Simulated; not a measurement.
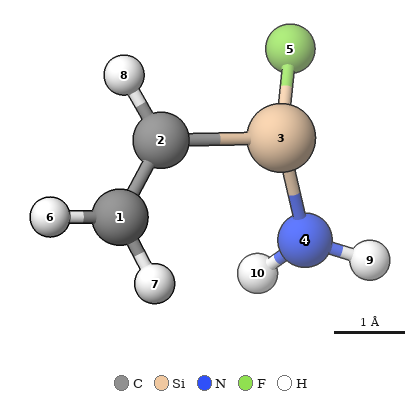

Figure 1. The input geometry (ball-and-stick view, seen at a tilt; atoms are numbered from 1 in the order of the input). Bond lengths as drawn: C–C 1.33 Å, C–H 1.09 Å, C–Si 1.85 Å, F–Si 1.61 Å, H–N 1.01 Å and N–Si 1.70 Å.

C₂H₅FNSi (charge +1): geometry relaxation (part 1 of 2)

System: C₂H₅FNSi, charge +1.
Method: B3LYP/def2-SVP, RKS.

The geometry comes from this level: PBE0-D4/def2-TZVP. Figures and captions count atoms from 1; the log counts them from 0 in places.

The program's output:
```
The last accepted step is kept in runs//last_step.txt (removed where the run ends without a failure and the disk answers)
Functional definition: B3LYP
  name "B3LYP"
  parameter a0 = 0.2
  parameter ax = 0.72
  parameter ac = 0.81
  exchange = (1 - a0 - ax)*slater_x + ax*b88_x + a0*exact_x
  correlation = (1 - ac)*vwn_rpa_c + ac*lyp_c
1071 factors; integrals over basis functions are off by at most 3.3e-4 eV
mean field evaluation 1: about -14206.1086 eV, gradient 9.6e1 eV
mean field evaluation 2: about -14160.2079 eV, gradient 1.5e2 eV
mean field evaluation 4: about -14225.3355 eV, gradient 1.3e1 eV
mean field evaluation 8: about -14225.7662 eV, gradient 1.2e-1 eV
mean field evaluation 16: about -14225.7828 eV, gradient 2.6e-5 eV
mean field -14225.78278046 eV, -522.7878746001 hartree, gradient 2.6e-5 eV, S^2 0.000000; 0 other end points of the search recorded, 0 dependent functions left out
the calculation of the forces begins
reference -14225.78301083 eV, -522.7878830658 hartree; 23, 23 occupied and 76, 76 virtual orbitals, 1071 factors
relax step   1: F+E_penalty+E_count = -14225.78278046 eV  Δ(F+E_penalty+E_count) = +0.000e0 eV  max|allowed force component| = 3.521e0 eV/Å  Δτ_max = 0.0000 Å  (28 SCF iters, accepted)
these checks for a lower state are left out or cut short: starts, cluster_reference, orbital_swaps, neighbouring_geometries, increment
1071 factors; integrals over basis functions are off by at most 4.2e-4 eV
mean field -14226.59955099 eV, -522.8178903633 hartree, gradient 8.9e-5 eV, S^2 0.000000; 0 other end points of the search recorded, 0 dependent functions left out
[... from here on the field's lines of each further geometry are left out, up to the last ...]
relax step   2: F+E_penalty+E_count = -14226.59955099 eV  Δ(F+E_penalty+E_count) = -8.168e-1 eV  max|allowed force component| = 1.927e0 eV/Å  Δτ_max = 0.1946 Å  (32 SCF iters, accepted)
relax step   3: F+E_penalty+E_count = -14226.85980440 eV  Δ(F+E_penalty+E_count) = -2.603e-1 eV  max|allowed force component| = 2.687e0 eV/Å  Δτ_max = 0.1947 Å  (32 SCF iters, accepted)
relax step   4: F+E_penalty+E_count = -14227.14854439 eV  Δ(F+E_penalty+E_count) = -2.887e-1 eV  max|allowed force component| = 1.282e0 eV/Å  Δτ_max = 0.1999 Å  (30 SCF iters, accepted)
relax step   5: F+E_penalty+E_count = -14227.25566964 eV  Δ(F+E_penalty+E_count) = -1.071e-1 eV  max|allowed force component| = 5.435e-1 eV/Å  Δτ_max = 0.2000 Å  (29 SCF iters, accepted)
relax step   6: F+E_penalty+E_count = -14227.29686221 eV  Δ(F+E_penalty+E_count) = -4.119e-2 eV  max|allowed force component| = 3.312e-1 eV/Å  Δτ_max = 0.1997 Å  (29 SCF iters, accepted)
relax step   7: F+E_penalty+E_count = -14227.32066639 eV  Δ(F+E_penalty+E_count) = -2.380e-2 eV  max|allowed force component| = 1.532e-1 eV/Å  Δτ_max = 0.1094 Å  (29 SCF iters, accepted)
relax step   8: F+E_penalty+E_count = -14227.32498279 eV  Δ(F+E_penalty+E_count) = -4.316e-3 eV  max|allowed force component| = 8.728e-2 eV/Å  Δτ_max = 0.0319 Å  (26 SCF iters, accepted)
relax step   9: F+E_penalty+E_count = -14227.33103908 eV  Δ(F+E_penalty+E_count) = -6.056e-3 eV  max|allowed force component| = 2.683e-2 eV/Å  Δτ_max = 0.0945 Å  (29 SCF iters, accepted)
relax step  10: F+E_penalty+E_count = -14227.33141641 eV  Δ(F+E_penalty+E_count) = -3.773e-4 eV  max|allowed force component| = 2.465e-1 eV/Å  Δτ_max = 0.1355 Å  (28 SCF iters, accepted)
relax step  11: F+E_penalty+E_count = -14227.33366182 eV  Δ(F+E_penalty+E_count) = -2.245e-3 eV  max|allowed force component| = 8.266e-2 eV/Å  Δτ_max = 0.0290 Å  (26 SCF iters, accepted)
relax step  12: F+E_penalty+E_count = -14227.33438230 eV  Δ(F+E_penalty+E_count) = -7.205e-4 eV  max|allowed force component| = 5.118e-2 eV/Å  Δτ_max = 0.0361 Å  (27 SCF iters, accepted)
relax step  13: F+E_penalty+E_count = -14227.33492343 eV  Δ(F+E_penalty+E_count) = -5.411e-4 eV  max|allowed force component| = 1.414e-2 eV/Å  Δτ_max = 0.0236 Å  (26 SCF iters, accepted)
relax step  14: F+E_penalty+E_count = -14227.33465217 eV  Δ(F+E_penalty+E_count) = +2.713e-4 eV  max|allowed force component| = 1.062e-1 eV/Å  Δτ_max = 0.0488 Å  (28 SCF iters, rejected (line search))
relax step  15: F+E_penalty+E_count = -14227.33506799 eV  Δ(F+E_penalty+E_count) = -1.446e-4 eV  max|allowed force component| = 1.579e-2 eV/Å  Δτ_max = 0.0238 Å  (27 SCF iters, accepted)
relax step  16: F+E_penalty+E_count = -14227.33509933 eV  Δ(F+E_penalty+E_count) = -3.134e-5 eV  max|allowed force component| = 3.356e-2 eV/Å  Δτ_max = 0.0286 Å  (27 SCF iters, accepted)
relax step  17: F+E_penalty+E_count = -14227.33513214 eV  Δ(F+E_penalty+E_count) = -3.281e-5 eV  max|allowed force component| = 2.466e-2 eV/Å  Δτ_max = 0.0053 Å  (23 SCF iters, accepted)
relax step  18: F+E_penalty+E_count = -14227.33515384 eV  Δ(F+E_penalty+E_count) = -2.171e-5 eV  max|allowed force component| = 1.306e-2 eV/Å  Δτ_max = 0.0061 Å  (23 SCF iters, accepted)
the calculation of the forces begins
reference -14227.33538733 eV, -522.8449318501 hartree; 23, 23 occupied and 76, 76 virtual orbitals, 1071 factors
relax step  19: F+E_penalty+E_count = -14227.33515771 eV  Δ(F+E_penalty+E_count) = -3.865e-6 eV  max|allowed force component| = 7.274e-3 eV/Å  Δτ_max = 0.0016 Å  (20 SCF iters, accepted)
1071 factors; integrals over basis functions are off by at most 5.9e-4 eV
mean field evaluation 128: about -14191.0670 eV, gradient 1.3e2 eV
```

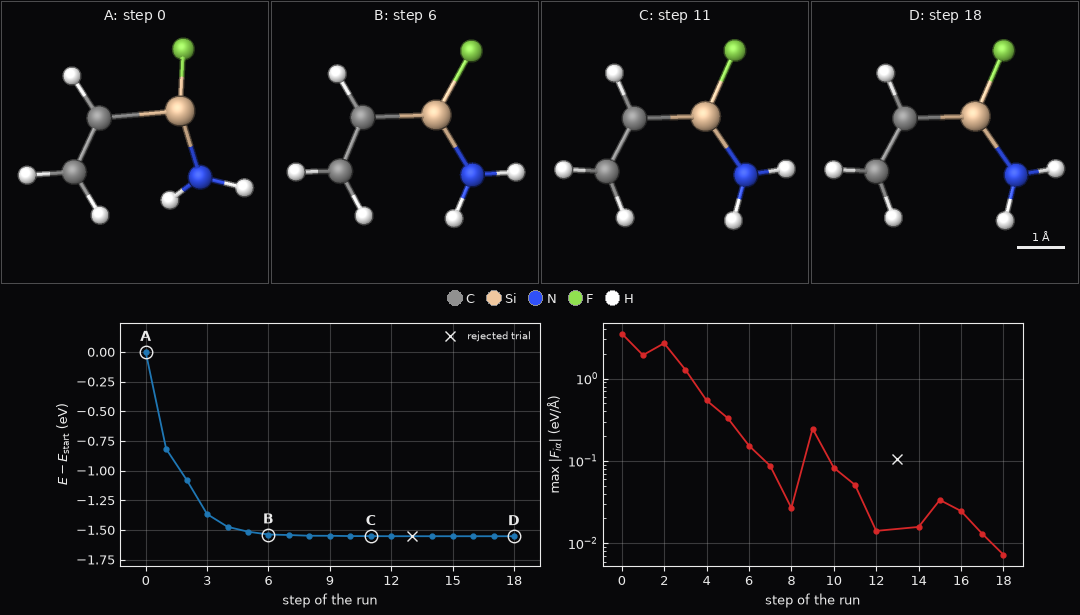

Figure 2. Frames of the relaxation (ball-and-stick view, seen at a tilt) above the curves, on which the letters mark them (the first geometry is step 0 here and step 1 in the log).

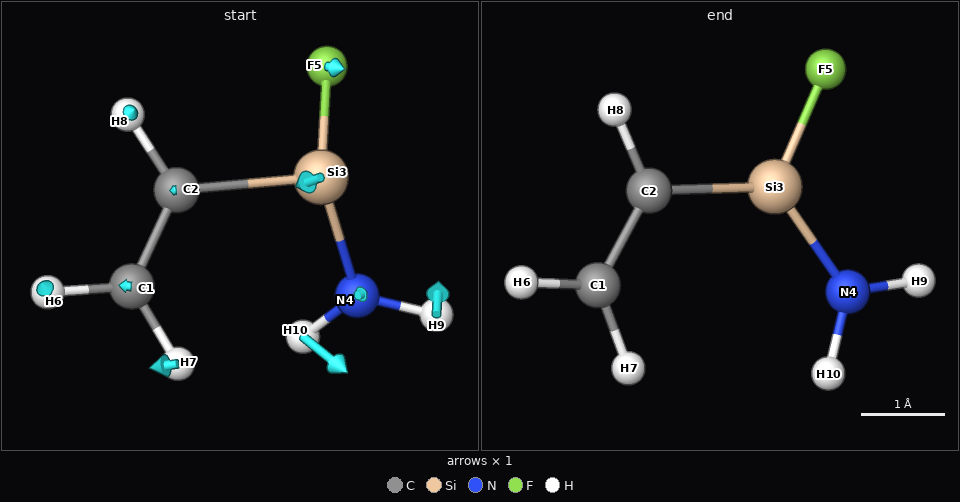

Figure 3. Before (left) and after (right) the relaxation, at one scale (ball-and-stick view, seen at a tilt). The teal arrows give the displacements, at true length. After 18 geometry steps the energy has fallen by 1.552 eV. The largest force component goes from 3.5 to 0.0073 eV/Å. The line search rejected the trial step at point 13 (counted from 0) and went back. The atom that moves furthest after the best rigid fit is H10 (0.91 Å). Largest moves by element: H 0.91 Å, Si 0.50 Å, F 0.29 Å, N 0.20 Å, C 0.17 Å. Among the contacts that change: Si3–N4 1.701 → 1.651 Å, C2–Si3 1.847 → 1.801 Å, Si3–F5 1.613 → 1.583 Å, C1–C2 1.333 → 1.348 Å. Among the angles that change: C2–Si3–N4 109.0° → 128.4°, C2–Si3–F5 107.0° → 118.1°, Si3–N4–H10 121.7° → 125.1°. (Atoms are counted from 1 in the order of the input.)

```
mean field -14227.33515771 eV, -522.8449234116 hartree, gradient 2.8e-5 eV, S^2 0.000000; 1 other end points of the search recorded, 0 dependent functions left out
the calculation of the forces begins
reference -14227.33538733 eV, -522.8449318501 hartree; 23, 23 occupied and 76, 76 virtual orbitals, 1071 factors
Total energy: -14227.33538733 eV, -522.8449318501 hartree
Atom 0 at    -0.895621     1.228086    -0.989967 Å, force    -0.000096    -0.000632    -0.000230 eV/Å
Atom 1 at    -0.747460    -0.111218    -0.945739 Å, force     0.000106     0.002419     0.000006 eV/Å
Atom 2 at     0.293730    -0.963528     0.251603 Å, force     0.001051    -0.000954     0.000537 eV/Å
Atom 3 at     1.211304    -0.311626     1.459647 Å, force    -0.000897     0.006892    -0.000937 eV/Å
Atom 4 at     0.374560    -2.543065     0.179500 Å, force    -0.000617     0.000720    -0.000059 eV/Å
Atom 5 at    -1.543882     1.690187    -1.742847 Å, force     0.000221     0.000363     0.000132 eV/Å
Atom 6 at    -0.396334     1.918751    -0.301936 Å, force    -0.000959    -0.001660    -0.000754 eV/Å
Atom 7 at    -1.272972    -0.754965    -1.662044 Å, force     0.001177    -0.000625     0.001600 eV/Å
Atom 8 at     1.771863    -0.887982     2.090333 Å, force    -0.001008     0.000751    -0.001048 eV/Å
Atom 9 at     1.288112     0.684159     1.664450 Å, force     0.001021    -0.007274     0.000754 eV/Å
Dipole moment:     0.112499     0.659175     0.210910 e Å
```

Trajectory as extended XYZ (Å, eV, eV/Å), 19 frames, from step=1 to step=19:
```
10
Properties=species:S:1:pos:R:3:forces:R:3 step=1 energy=-14225.78278
C    -0.7383    1.1812   -0.9419    0.5874   0.6643   0.1733
C    -0.6742   -0.1504   -0.9170    0.5866  -1.1299  -1.0588
Si    0.6660   -1.0766   -0.0462   -3.5213   1.3007   2.5962
N     1.1603   -0.1870    1.3167    1.2185  -1.2789  -1.3463
F     0.0867   -2.5443    0.2863    1.3288  -0.0025  -0.7363
H    -1.5125    1.7116   -1.4891   -0.5514   0.0878   0.1289
H    -0.0139    1.7954   -0.4146    0.3514   0.3041  -0.0642
H    -1.4083   -0.7215   -1.4822   -0.0380  -0.3672  -0.2064
H     2.0166   -0.3825    1.8061    0.4996  -0.0544   0.5129
H     0.5009    0.3229    1.8849   -0.4615   0.4761   0.0007
10
Properties=species:S:1:pos:R:3:forces:R:3 step=2 energy=-14226.59955
C    -0.7294    1.1959   -0.9895   -0.0042   0.1955   0.2437
C    -0.6843   -0.1482   -1.0077    0.6058  -0.4649   0.0639
Si    0.5101   -1.0366    0.0631   -1.9265  -0.3662   1.3882
N     1.1767   -0.2038    1.3727    0.0601  -0.7235  -0.9662
F     0.1737   -2.6213    0.2555    0.9873   1.3316  -0.5669
H    -1.5670    1.7372   -1.4463    0.0534  -0.0217  -0.0877
H     0.0125    1.8002   -0.4586    0.0696   0.0860  -0.0897
H    -1.4253   -0.7352   -1.5504   -0.0752  -0.1835  -0.1388
H     2.0580   -0.4177    1.8260    0.1381  -0.1301   0.2486
H     0.5584    0.3782    1.9381    0.0916   0.2769  -0.0948
10
Properties=species:S:1:pos:R:3:forces:R:3 step=3 energy=-14226.85980
C    -0.7702    1.2033   -0.9587   -0.0589   0.2248  -0.8187
C    -0.7316   -0.1464   -1.0098    0.2282  -0.1983   0.7710
Si    0.3529   -1.0064    0.1740   -0.2110  -2.1623   0.4235
N     1.1831   -0.2290    1.4126   -0.8158  -0.0493  -0.4190
F     0.3004   -2.6726    0.1870    0.4004   2.6873  -0.1909
H    -1.5331    1.7590   -1.5439    0.3243  -0.1880   0.2776
H    -0.0029    1.8080   -0.4571   -0.2304  -0.0440   0.1932
H    -1.4396   -0.7443   -1.5924   -0.0580   0.0275  -0.0198
H     2.0789   -0.4869    1.8296   -0.1619  -0.1696   0.0916
H     0.6454    0.4641    1.9616    0.5832  -0.1281  -0.3085
10
Properties=species:S:1:pos:R:3:forces:R:3 step=4 energy=-14227.14854
C    -0.7562    1.1839   -0.9708   -0.0744  -0.0429  -0.1268
C    -0.7907   -0.1651   -0.9508    0.0958   0.1312   0.3476
Si    0.3431   -0.9985    0.1732   -0.1572  -1.2330   0.2772
N     1.1782   -0.2169    1.3864   -0.2553  -0.2356   0.0951
F     0.4286   -2.6101    0.0801    0.2732   1.2817   0.0507
H    -1.4499    1.7535   -1.6013    0.0378   0.0507   0.0691
H    -0.0382    1.7519   -0.3672   -0.0540   0.1170  -0.1616
H    -1.5222   -0.7478   -1.5189    0.0658  -0.0229  -0.1290
H     1.9616   -0.5959    1.9380   -0.3549   0.0652  -0.2231
H     0.7288    0.5939    1.8345    0.4232  -0.1114  -0.1990
10
Properties=species:S:1:pos:R:3:forces:R:3 step=5 energy=-14227.25567
C    -0.7834    1.1898   -0.9545    0.0098  -0.0885   0.0301
C    -0.8023   -0.1598   -0.9270   -0.0012   0.0978   0.0946
Si    0.3133   -1.0141    0.1983   -0.1166  -0.5435  -0.0013
N     1.1737   -0.2480    1.3824   -0.0754   0.1950   0.4862
F     0.4858   -2.5950    0.1056    0.0899   0.4605  -0.0263
H    -1.4439    1.7490   -1.6264   -0.0044   0.0388   0.0346
H    -0.1147    1.7784   -0.3124   -0.0687   0.0662  -0.1832
H    -1.4863   -0.7397   -1.5562    0.0597  -0.0171  -0.0505
H     1.8851   -0.6937    1.9857   -0.3962   0.2947  -0.2850
H     0.8558    0.6819    1.7075    0.5031  -0.5040  -0.0992
```

The run behind this (10 atoms in its input) took 96 s (wall time) on one thread of Arm Neoverse V1. The command was `dft run run.yaml --threads 1 --pin off --max-ram 3480MiB --events-out events.jsonl --progress --plain --runs-dir runs`. The host was shared, so the time is rough. The program was a development build.
